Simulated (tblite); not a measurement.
## C3H12OSi2: geometry relaxation (part 1 of 3)

- system: C3H12OSi2
- method: GFN2-xTB geometry optimisation, gas phase (tblite 0.8.0)

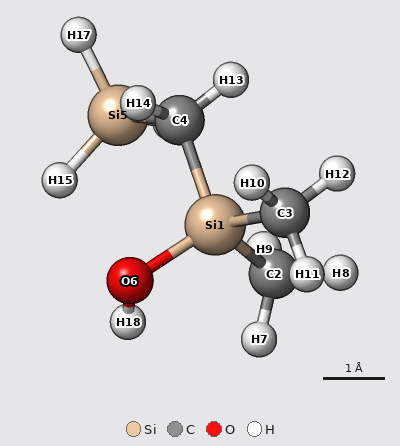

Fig. 1: The structure as given in the input (ball-and-stick view, seen at a tilt; atoms are numbered from 1 in the order of the input). Bond lengths as drawn: C–H 1.08 to 1.13 Å, C–Si 1.85 to 1.87 Å, H–O 0.97 Å, H–Si 1.45 to 1.48 Å and O–Si 1.73 Å.

### The input
```
{"job": {"kind": "relax", "xc": "GFN2-xTB", "basis": "xTB"}, "charge": 0, "multiplicity": 1}
Si    -0.620923    -0.048419     0.234043
C     -0.829697     1.446417    -0.827818
C     -1.904266    -1.293318    -0.315593
C      1.023160    -0.921112     0.036268
Si     2.484266     0.201248     0.333888
O     -0.776086     0.342424     1.912624
H     -1.445175     2.157176    -0.238211
H     -1.500456     1.201765    -1.702202
H      0.096067     1.888368    -1.167707
H     -1.804423    -2.216391     0.295177
H     -2.917223    -0.829365    -0.186383
H     -1.704783    -1.525004    -1.404273
H      1.017614    -1.443899    -0.910217
H      1.046353    -1.697003     0.845141
H      2.236831     0.951387     1.545321
H      2.687956     1.113486    -0.808300
H      3.662248    -0.686915     0.470004
H     -0.799703     1.309137     1.923206
```

The first line tells a small driver script what to run in tblite; the rest is the geometry in Å.

Machine: 1 CPU thread, shared host.

Command:
```bash
OMP_NUM_THREADS=1 python <driver script> task.json out
```

### Output
```
step      E/eV     max force
  0    -546.15199    2.275
  1    -546.39819    1.146
  2    -546.47192    0.671
  3    -546.50845    0.668
  4    -546.55509    0.452
  5    -546.57544    0.420
  6    -546.60225    0.415
  7    -546.61767    0.385
  8    -546.62881    0.302
  9    -546.63532    0.187
 10    -546.64039    0.166
 11    -546.64487    0.173
 12    -546.64916    0.219
 13    -546.65361    0.180
 14    -546.65838    0.173
 15    -546.66382    0.198
 16    -546.66972    0.216
 17    -546.67446    0.219
 18    -546.67726    0.132
 19    -546.67896    0.089
 20    -546.68040    0.094
 21    -546.68212    0.145
 22    -546.68425    0.161
 23    -546.68675    0.166
 24    -546.68959    0.149
 25    -546.69242    0.130
 26    -546.69437    0.092
 27    -546.69549    0.067
 28    -546.69636    0.070
 29    -546.69729    0.077
 30    -546.69816    0.109
 31    -546.69906    0.080
 32    -546.69992    0.071
 33    -546.70137    0.106
 34    -546.70246    0.114
 35    -546.70402    0.115
 36    -546.70503    0.075
 37    -546.70596    0.095
 38    -546.70702    0.161
 39    -546.70850    0.167
 40    -546.71051    0.082
 41    -546.71247    0.084
 42    -546.71318    0.108
 43    -546.71454    0.107
 44    -546.71575    0.059
 45    -546.71626    0.049
 46    -546.71673    0.071
 47    -546.71747    0.092
 48    -546.71839    0.085
 49    -546.71928    0.065
 50    -546.71994    0.097
 51    -546.72046    0.067
 52    -546.72090    0.050
 53    -546.72144    0.038
 54    -546.72185    0.047
 55    -546.72226    0.054
 56    -546.72267    0.054
 57    -546.72320    0.059
 58    -546.72382    0.083
 59    -546.72438    0.037
 60    -546.72473    0.051
 61    -546.72498    0.063
 62    -546.72526    0.047
 63    -546.72591    0.036
 64    -546.72656    0.055
 65    -546.72727    0.062
 66    -546.72779    0.052
 67    -546.72832    0.067
 68    -546.72897    0.078
 69    -546.72966    0.068
 70    -546.73019    0.048
 71    -546.73056    0.049
 72    -546.73088    0.055
 73    -546.73117    0.060
 74    -546.73152    0.047
 75    -546.73183    0.059
 76    -546.73199    0.052
 77    -546.73219    0.040
 78    -546.73247    0.051
 79    -546.73288    0.051
 80    -546.73337    0.052
 81    -546.73386    0.040
 82    -546.73424    0.049
 83    -546.73455    0.053
 84    -546.73481    0.051
 85    -546.73513    0.040
 86    -546.73557    0.042
 87    -546.73594    0.051
 88    -546.73630    0.048
 89    -546.73667    0.047
 90    -546.73699    0.038
 91    -546.73732    0.047
 92    -546.73769    0.051
 93    -546.73815    0.057
 94    -546.73865    0.053
 95    -546.73907    0.065
 96    -546.73872    0.127
 97    -546.73964    0.049
 98    -546.73987    0.037
 99    -546.74054    0.047
100    -546.74072    0.035
101    -546.74100    0.030
102    -546.74113    0.029
103    -546.74127    0.030
104    -546.74139    0.030
105    -546.74155    0.039
106    -546.74171    0.046
107    -546.74188    0.043
108    -546.74202    0.029
109    -546.74214    0.024
110    -546.74227    0.029
111    -546.74241    0.039
112    -546.74253    0.043
113    -546.74263    0.035
114    -546.74270    0.018
115    -546.74276    0.021
116    -546.74281    0.024
117    -546.74287    0.021
118    -546.74291    0.017
119    -546.74295    0.022
120    -546.74298    0.020
121    -546.74302    0.020
122    -546.74307    0.014
123    -546.74311    0.015
124    -546.74314    0.014
125    -546.74317    0.012
126    -546.74320    0.015
127    -546.74324    0.013
128    -546.74328    0.013
129    -546.74332    0.010
130    -546.74334    0.009
131    -546.74336    0.013
132    -546.74338    0.016
133    -546.74340    0.013
134    -546.74342    0.011
135    -546.74344    0.012
136    -546.74346    0.015
137    -546.74349    0.019
138    -546.74352    0.016
139    -546.74355    0.011
140    -546.74358    0.012
141    -546.74360    0.015
142    -546.74363    0.015
143    -546.74367    0.017
144    -546.74370    0.014
145    -546.74372    0.011
146    -546.74374    0.013
147    -546.74377    0.015
148    -546.74381    0.019
149    -546.74385    0.016
150    -546.74389    0.013
151    -546.74391    0.012
152    -546.74394    0.013
153    -546.74396    0.011
154    -546.74399    0.012
155    -546.74401    0.012
156    -546.74403    0.015
157    -546.74405    0.013
158    -546.74407    0.010
159    -546.74408    0.010
160    -546.74409    0.009
161    -546.74411    0.011
162    -546.74412    0.009
163    -546.74412    0.009
164    -546.74413    0.008
```

### Trajectory as extended XYZ (Å, eV, eV/Å), 29 frames, from step=0 to step=164
```
18
Properties=species:S:1:pos:R:3:forces:R:3 step=0 energy=-546.15199
Si   -0.6209   -0.0484    0.2340    0.1390  -0.6970   2.1610
C    -0.8297    1.4464   -0.8278   -1.7060   0.8900  -0.8180
C    -1.9043   -1.2933   -0.3156   -0.7020  -0.3600  -0.3750
C     1.0232   -0.9211    0.0363   -0.1010  -0.8020   0.8520
Si    2.4843    0.2012    0.3339    0.7470  -0.2220  -0.4170
O    -0.7761    0.3424    1.9126    0.0710   0.5330  -2.0930
H    -1.4452    2.1572   -0.2382    0.6430   0.0470  -0.4950
H    -1.5005    1.2018   -1.7022    1.0080   0.3100   0.6930
H     0.0961    1.8884   -1.1677   -0.1950   0.1880  -0.0290
H    -1.8044   -2.2164    0.2952   -0.4230   0.6180  -0.6620
H    -2.9172   -0.8294   -0.1864    0.7990  -0.8920  -0.2980
H    -1.7048   -1.5250   -1.4043   -0.5610   0.0690   1.3060
H     1.0176   -1.4439   -0.9102    0.2930  -0.0730  -0.0970
H     1.0464   -1.6970    0.8451    0.0300   0.4480  -0.7310
H     2.2368    0.9514    1.5453    0.0770   0.2310   0.2660
H     2.6880    1.1135   -0.8083   -0.0060  -0.0500   0.1420
H     3.6622   -0.6869    0.4700   -0.0760   0.2800   0.0090
H    -0.7997    1.3091    1.9232   -0.0370  -0.5190   0.5870
18
Properties=species:S:1:pos:R:3:forces:R:3 step=6 energy=-546.60225
Si   -0.6165   -0.0645    0.2425   -0.1540   0.0080   0.2830
C    -0.8778    1.4676   -0.8225   -0.0480   0.2990  -0.2840
C    -1.9295   -1.3024   -0.2944   -0.2720  -0.2330  -0.1470
C     1.0409   -0.9473    0.0627    0.0130  -0.0900   0.0510
Si    2.5200    0.1873    0.3265    0.1460  -0.0450  -0.0130
O    -0.7910    0.3830    1.8090   -0.0360  -0.0240   0.1050
H    -1.4128    2.2412   -0.2780   -0.0900  -0.0330  -0.0550
H    -1.4437    1.2248   -1.7143   -0.1010   0.0670  -0.0100
H     0.0446    1.9088   -1.1615    0.3110   0.1010  -0.0390
H    -1.8816   -2.2322    0.2549   -0.0220  -0.0830   0.1330
H    -2.9372   -0.9173   -0.2152   -0.1170   0.0530   0.1030
H    -1.7705   -1.5444   -1.3390   -0.0090  -0.0750  -0.1110
H     1.0722   -1.4465   -0.9009    0.1410  -0.0140  -0.0660
H     1.0703   -1.7346    0.8183    0.0250   0.0240  -0.0610
H     2.2762    0.9644    1.5419    0.1170   0.0590   0.0500
H     2.6922    1.1132   -0.7999    0.0150  -0.0350   0.0180
H     3.7055   -0.6621    0.4763    0.0890   0.0960  -0.0010
H    -0.8097    1.3111    2.0286   -0.0090  -0.0760   0.0450
18
Properties=species:S:1:pos:R:3:forces:R:3 step=12 energy=-546.64916
Si   -0.6533   -0.0681    0.2427    0.1740   0.1040  -0.0810
C    -0.8673    1.4933   -0.8455   -0.0520  -0.0260  -0.0020
C    -1.9703   -1.3281   -0.2969   -0.0090   0.0260   0.0310
C     1.0379   -0.9435    0.0668    0.0510   0.0320   0.0090
Si    2.5410    0.1778    0.3342   -0.0330   0.0410   0.0550
O    -0.8143    0.3738    1.8165   -0.0780  -0.0740  -0.0360
H    -1.4230    2.2642   -0.3139    0.0690  -0.0300   0.0150
H    -1.4467    1.2626   -1.7348    0.1080   0.0120  -0.0390
H     0.0760    1.9303   -1.1648   -0.0710  -0.0880   0.0490
H    -1.9181   -2.2499    0.2687    0.0130  -0.0390   0.0780
H    -2.9764   -0.9403   -0.2012   -0.0900   0.0340   0.0100
H    -1.8079   -1.5782   -1.3406   -0.0600  -0.0360  -0.0240
H     1.1192   -1.4376   -0.9018   -0.0560   0.0860   0.0030
H     1.0817   -1.7471    0.8045   -0.0600   0.0680   0.0010
H     2.3309    0.9780    1.5465    0.0780  -0.0150  -0.0020
H     2.7006    1.1013   -0.7952    0.0190  -0.0240  -0.0130
H     3.7566   -0.6321    0.4779   -0.0070   0.0330  -0.0130
H    -0.8150    1.2935    2.0718    0.0030  -0.1050  -0.0410
18
Properties=species:S:1:pos:R:3:forces:R:3 step=18 energy=-546.67726
Si   -0.6642   -0.0706    0.2107   -0.1020  -0.0470  -0.0690
C    -0.8628    1.4945   -0.8672    0.0550  -0.0210   0.0270
C    -2.0048   -1.3345   -0.2860    0.0270  -0.0010   0.0110
C     1.0464   -0.9079    0.0694   -0.0670   0.0200  -0.0210
Si    2.5623    0.1909    0.3539   -0.0180   0.0400  -0.0170
O    -0.8790    0.3084    1.7926   -0.0680   0.0250  -0.0350
H    -1.4108    2.2640   -0.3298    0.0030   0.0030  -0.0110
H    -1.4063    1.2985   -1.7853    0.0100  -0.0520   0.0160
H     0.0982    1.9115   -1.1480    0.0310   0.0270   0.0180
H    -1.9361   -2.2384    0.3120   -0.0120   0.0350   0.0130
H    -3.0126   -0.9430   -0.1753    0.0710   0.0220   0.0300
H    -1.8802   -1.6243   -1.3259   -0.0150  -0.0060   0.0190
H     1.1298   -1.3799   -0.9085    0.0390  -0.0160   0.0030
H     1.0548   -1.7167    0.7998    0.0420  -0.0180  -0.0080
H     2.4209    0.9941    1.5709   -0.0280   0.0180   0.0160
H     2.7179    1.0789   -0.7992    0.0020   0.0970  -0.0420
H     3.7943   -0.5903    0.4715    0.0170  -0.1010   0.0090
H    -0.8161    1.2148    2.0792    0.0130  -0.0240   0.0410
18
Properties=species:S:1:pos:R:3:forces:R:3 step=24 energy=-546.68959
Si   -0.6787   -0.0756    0.1863    0.0130  -0.0840   0.1120
C    -0.8427    1.4928   -0.8740    0.0080   0.0280  -0.0220
C    -2.0172   -1.3440   -0.2799   -0.0110   0.0140   0.0170
C     1.0438   -0.8844    0.0630    0.1120  -0.0210  -0.0100
Si    2.5683    0.2115    0.3471    0.0430   0.0010  -0.0230
O    -0.9610    0.2866    1.7598   -0.0550   0.0450   0.0570
H    -1.3996    2.2602   -0.3464   -0.0500   0.0290   0.0130
H    -1.3704    1.2900   -1.7975    0.0080   0.0210  -0.0810
H     0.1232    1.9117   -1.1285    0.0590   0.0180  -0.0390
H    -1.9490   -2.2281    0.3475   -0.0060   0.0230  -0.0500
H    -3.0102   -0.9250   -0.1456    0.0060  -0.0250  -0.0220
H    -1.9233   -1.6567   -1.3166   -0.0130  -0.0130   0.0670
H     1.1523   -1.3597   -0.9106   -0.0150   0.0010  -0.0510
H     1.0634   -1.6997    0.7868    0.0180   0.0120   0.0310
H     2.4450    1.0057    1.5785   -0.0290  -0.0220  -0.0690
H     2.7267    1.1153   -0.8058    0.0050  -0.0350   0.1100
H     3.7859   -0.6130    0.4678   -0.1320   0.0580  -0.0370
H    -0.8046    1.1621    2.1032    0.0400  -0.0510  -0.0020
18
Properties=species:S:1:pos:R:3:forces:R:3 step=30 energy=-546.69816
Si   -0.6832   -0.0825    0.1880    0.0370   0.0620   0.0120
C    -0.8263    1.4927   -0.8815   -0.0100  -0.0050  -0.0270
C    -2.0249   -1.3453   -0.2679   -0.0370  -0.0330  -0.0180
C     1.0505   -0.8793    0.0562   -0.0180   0.0150   0.0270
Si    2.5668    0.2239    0.3402   -0.0150  -0.0270  -0.0030
O    -1.0307    0.2812    1.7504    0.0550   0.0890  -0.0030
H    -1.3999    2.2582   -0.3628    0.0290  -0.0380  -0.0420
H    -1.3347    1.2924   -1.8199    0.0310   0.0080   0.0200
H     0.1448    1.9149   -1.1242   -0.0260  -0.0160   0.0330
H    -1.9613   -2.2249    0.3620    0.0010  -0.0310   0.0500
H    -3.0125   -0.9190   -0.1335   -0.0510   0.0090   0.0090
H    -1.9482   -1.6774   -1.2969    0.0440   0.0180  -0.0490
H     1.1612   -1.3476   -0.9232   -0.0460   0.0020   0.0550
H     1.0858   -1.6904    0.7863   -0.0040   0.0050  -0.0550
H     2.4433    1.0126    1.5699   -0.0320   0.0060   0.0200
H     2.7376    1.1437   -0.7888    0.0090   0.0120  -0.0020
H     3.7598   -0.6240    0.4531    0.0040   0.0270  -0.0170
H    -0.7764    1.1206    2.1276    0.0290  -0.1040  -0.0110
18
Properties=species:S:1:pos:R:3:forces:R:3 step=36 energy=-546.70503
Si   -0.6953   -0.0814    0.1878    0.0000   0.0260  -0.0030
C    -0.8148    1.4853   -0.8968    0.0090   0.0070   0.0060
C    -2.0386   -1.3502   -0.2578    0.0320   0.0310  -0.0040
C     1.0411   -0.8702    0.0613   -0.0170  -0.0230  -0.0280
Si    2.5572    0.2330    0.3393   -0.0240   0.0140   0.0010
O    -1.0573    0.2900    1.7412    0.0100   0.0320   0.0490
H    -1.3986    2.2482   -0.3892   -0.0250   0.0070  -0.0240
H    -1.2955    1.2948   -1.8505    0.0030  -0.0390   0.0120
H     0.1606    1.9112   -1.1094    0.0220  -0.0180   0.0210
H    -1.9726   -2.2256    0.3812   -0.0090   0.0160  -0.0390
H    -3.0296   -0.9253   -0.1310    0.0180  -0.0230  -0.0200
H    -1.9406   -1.6754   -1.2888   -0.0320  -0.0330   0.0230
H     1.1331   -1.3373   -0.9182    0.0330   0.0110  -0.0490
H     1.0976   -1.6922    0.7758   -0.0630   0.0110   0.0390
H     2.4167    1.0178    1.5720    0.0000  -0.0260   0.0120
H     2.7505    1.1673   -0.7723   -0.0310   0.0230  -0.0370
H     3.7507   -0.6133    0.4296    0.0260   0.0050   0.0310
H    -0.7131    1.0733    2.1608    0.0480  -0.0230   0.0080
18
Properties=species:S:1:pos:R:3:forces:R:3 step=42 energy=-546.71318
Si   -0.7077   -0.0685    0.1948   -0.0590  -0.0850  -0.0330
C    -0.8007    1.4803   -0.9099   -0.0070  -0.0100   0.0320
C    -2.0452   -1.3463   -0.2525   -0.0190  -0.0210   0.0060
C     1.0253   -0.8638    0.0562   -0.0060   0.0230  -0.0170
Si    2.5401    0.2455    0.3325   -0.0100   0.0060   0.0240
O    -1.0677    0.3153    1.7453    0.0500   0.0380   0.0540
H    -1.4096    2.2441   -0.4373   -0.0170   0.0470  -0.0050
H    -1.2455    1.2707   -1.8764    0.0490  -0.0150  -0.0200
H     0.1868    1.8983   -1.0782   -0.0320   0.0360  -0.0420
H    -1.9848   -2.2197    0.3891    0.0390   0.0100   0.0150
H    -3.0449   -0.9392   -0.1392    0.0260   0.0510  -0.0120
H    -1.9412   -1.6878   -1.2782    0.0090   0.0270   0.0120
H     1.1155   -1.3221   -0.9284    0.0190  -0.0150   0.0060
H     1.0673   -1.6857    0.7725    0.0240   0.0080  -0.0150
H     2.3833    1.0053    1.5823    0.0160  -0.0170  -0.0290
H     2.7396    1.1989   -0.7682   -0.0640  -0.0420   0.0370
H     3.7467   -0.5855    0.4226   -0.0150   0.0110   0.0200
H    -0.6055    1.0103    2.2080   -0.0030  -0.0540  -0.0330
18
Properties=species:S:1:pos:R:3:forces:R:3 step=48 energy=-546.71839
Si   -0.7179   -0.0667    0.1970    0.0780   0.0320   0.0140
C    -0.8011    1.4806   -0.9125    0.0060   0.0190  -0.0350
C    -2.0477   -1.3448   -0.2487   -0.0160   0.0080  -0.0090
C     1.0140   -0.8618    0.0488    0.0340  -0.0390   0.0220
Si    2.5236    0.2462    0.3394    0.0260  -0.0360  -0.0290
O    -1.0523    0.3180    1.7550    0.0560   0.0300  -0.0050
H    -1.4233    2.2526   -0.4677   -0.0250  -0.0420  -0.0320
H    -1.2099    1.2498   -1.8909   -0.0230   0.0180   0.0150
H     0.1839    1.9082   -1.0727    0.0040   0.0110   0.0220
H    -1.9828   -2.2147    0.3961   -0.0180   0.0020   0.0130
H    -3.0441   -0.9303   -0.1467   -0.0310   0.0070   0.0250
H    -1.9366   -1.6841   -1.2731    0.0100  -0.0080  -0.0190
H     1.1145   -1.3235   -0.9331   -0.0120   0.0150  -0.0030
H     1.0615   -1.6829    0.7651   -0.0070  -0.0230   0.0050
H     2.3710    0.9975    1.5883   -0.0110   0.0370   0.0590
H     2.6979    1.1989   -0.7601   -0.0160   0.0170  -0.0130
H     3.7409   -0.5695    0.4325   -0.0300   0.0050   0.0010
H    -0.5398    0.9767    2.2182   -0.0270  -0.0520  -0.0300
18
Properties=species:S:1:pos:R:3:forces:R:3 step=54 energy=-546.72185
Si   -0.7112   -0.0626    0.1951    0.0000   0.0220   0.0090
C    -0.7962    1.4800   -0.9241   -0.0130  -0.0030  -0.0190
C    -2.0506   -1.3353   -0.2446    0.0090   0.0070   0.0050
C     1.0135   -0.8714    0.0494   -0.0180   0.0010   0.0010
Si    2.5100    0.2507    0.3474   -0.0100  -0.0080   0.0050
O    -1.0283    0.3224    1.7558    0.0120   0.0080  -0.0170
H    -1.4486    2.2422   -0.5081   -0.0090  -0.0310   0.0350
H    -1.1810    1.2369   -1.9088    0.0210  -0.0130  -0.0210
H     0.1846    1.9261   -1.0600   -0.0210   0.0070   0.0070
H    -1.9902   -2.2024    0.4050   -0.0060   0.0040   0.0060
H    -3.0484   -0.9215   -0.1456    0.0090   0.0160  -0.0070
H    -1.9296   -1.6798   -1.2668   -0.0350  -0.0030   0.0010
H     1.1062   -1.3209   -0.9386    0.0380  -0.0080   0.0130
H     1.0569   -1.6970    0.7608   -0.0010  -0.0100  -0.0190
H     2.3507    0.9979    1.6036   -0.0010  -0.0030  -0.0110
H     2.6551    1.2086   -0.7529    0.0160   0.0070   0.0120
H     3.7293   -0.5579    0.4386    0.0140   0.0060  -0.0030
H    -0.4706    0.9339    2.2288   -0.0050  -0.0010   0.0040
18
Properties=species:S:1:pos:R:3:forces:R:3 step=60 energy=-546.72473
Si   -0.7040   -0.0632    0.1823   -0.0090  -0.0220  -0.0060
C    -0.7943    1.4749   -0.9411   -0.0070  -0.0080   0.0170
C    -2.0588   -1.3256   -0.2386   -0.0090  -0.0010   0.0000
C     1.0169   -0.8778    0.0492    0.0220   0.0020  -0.0260
Si    2.5031    0.2539    0.3560    0.0160   0.0190   0.0190
O    -1.0172    0.3257    1.7420    0.0170   0.0310   0.0320
H    -1.4801    2.2087   -0.5268   -0.0030  -0.0050  -0.0310
H    -1.1425    1.2297   -1.9393    0.0040  -0.0050   0.0200
H     0.1762    1.9511   -1.0451   -0.0230   0.0110   0.0150
H    -2.0034   -2.1833    0.4239   -0.0200   0.0030   0.0010
H    -3.0488   -0.8945   -0.1365   -0.0020   0.0090   0.0130
H    -1.9600   -1.6878   -1.2568    0.0060   0.0070  -0.0020
H     1.1318   -1.3154   -0.9407   -0.0130  -0.0240  -0.0310
H     1.0542   -1.7136    0.7487    0.0070   0.0200   0.0090
H     2.3481    1.0021    1.6117   -0.0120  -0.0130   0.0080
H     2.6363    1.2229   -0.7365    0.0210  -0.0090   0.0080
H     3.7266   -0.5475    0.4405    0.0280   0.0030  -0.0030
H    -0.4326    0.8897    2.2422   -0.0220  -0.0160  -0.0430
18
Properties=species:S:1:pos:R:3:forces:R:3 step=66 energy=-546.72779
Si   -0.6938   -0.0699    0.1742    0.0020   0.0040  -0.0140
C    -0.7992    1.4636   -0.9513   -0.0020   0.0290  -0.0010
C    -2.0709   -1.3126   -0.2312   -0.0060   0.0020   0.0160
C     1.0279   -0.8870    0.0315   -0.0080   0.0110   0.0290
Si    2.5022    0.2556    0.3706   -0.0020  -0.0200  -0.0400
O    -0.9943    0.3373    1.7328    0.0120  -0.0340  -0.0080
H    -1.5309    2.1671   -0.5667   -0.0480  -0.0010  -0.0090
H    -1.0953    1.2068   -1.9628    0.0080  -0.0120   0.0020
H     0.1489    1.9881   -1.0137    0.0250  -0.0120   0.0070
H    -2.0332   -2.1635    0.4408   -0.0050  -0.0170  -0.0090
H    -3.0499   -0.8577   -0.1244   -0.0010   0.0040  -0.0130
H    -1.9839   -1.6846   -1.2474   -0.0080   0.0080   0.0220
H     1.1489   -1.3298   -0.9571   -0.0090   0.0390   0.0320
H     1.0566   -1.7192    0.7358    0.0280  -0.0060  -0.0040
H     2.3223    0.9930    1.6316    0.0020  -0.0480  -0.0100
H     2.6286    1.2355   -0.7110    0.0230   0.0200  -0.0070
H     3.7414   -0.5258    0.4437   -0.0120   0.0110   0.0260
H    -0.3736    0.8531    2.2396    0.0030   0.0220  -0.0180
```

Time and hardware: the GFN2-xTB geometry optimisation behind this (18 atoms in its input) took 4.3 s on one thread of Arm Neoverse V1. The machine was shared with other jobs.
